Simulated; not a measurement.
AlF$_{3}$

```yaml
atoms:
  - { symbol: F, position_ang: [0.8657, -0.7535, 1.1706] }
  - { symbol: Al, position_ang: [0.0138, -0.0151, -0.0051] }
  - { symbol: F, position_ang: [-1.4389, -0.6023, -0.4498] }
  - { symbol: F, position_ang: [0.6149, 1.3107, -0.7360] }
```

Geometry: PBE0-D4/def2-TZVP.

The calculation used RKS PBE0-D4/def2-TZVPP.

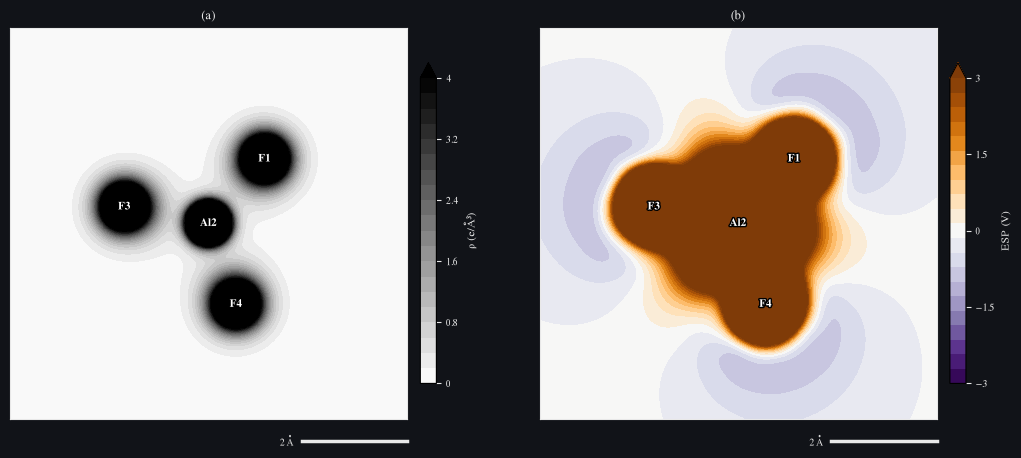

Figure 1. (a) total electron density; (b) molecular electrostatic potential on the molecular plane.

### What does the map show?

- Atoms in the plane: F and Al.
- Al–F (1.63 Å): the density is about 0.96 e/Å³ at the midpoint.
- In this plane, outside the dense part of the molecule, the potential is most negative (−0.9 V) near F1, F3 and F4.

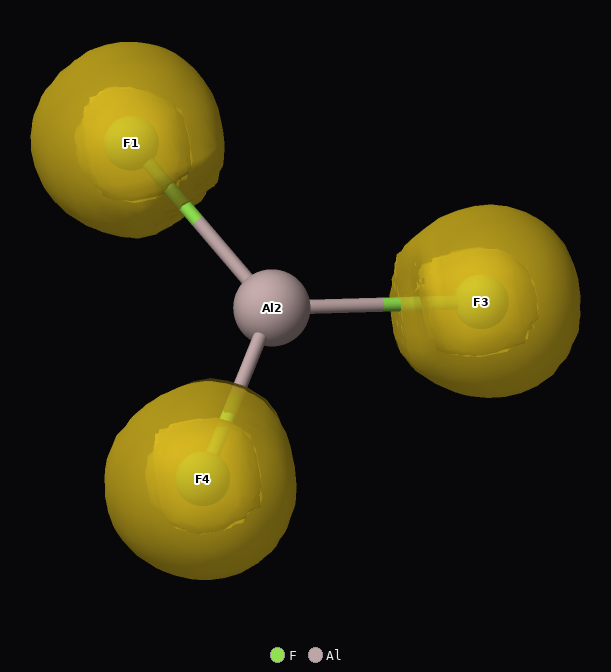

Figure 2. Isosurface of the electron localisation function at 0.8 (yellow), seen at a tilt. Only the valence region is drawn (cores and ρ < 0.01 e/Å³ removed).

### Describe the localisation domains.

The surface consists of three regions wrapped around F (the valence shell of each).


Al–F (1.63 Å): the ELF peaks at about 0.85 in the valence shell of F, 0.6 Å from its nucleus, and is about 0.35 at the midpoint.

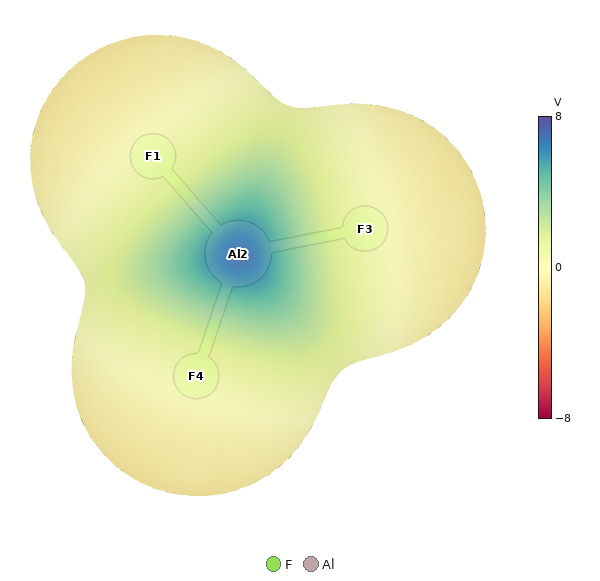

Figure 3. The electrostatic potential painted on the density surface at 0.002 e/bohr³, seen across its widest extent; the colour scale runs from red (negative) to blue (positive).

### Describe the electrostatic potential map.

The most negative region (about −0.9 V, or −21 kcal/mol for a unit charge) lies over F1, F3 and F4, the most positive (about +6.6 V, or +152 kcal/mol for a unit charge) over Al2.

Cost: a run of the PBE0-D4/def2-TZVPP single point behind this (4 atoms in its input) took 0.35 s (wall time) on 4 threads of AMD EPYC 9R45. Command: `dft run in.yaml --threads 4 --pin off --events-out ev --progress --plain --max-ram 10444MiB`. The host was shared, and the program was a development build.
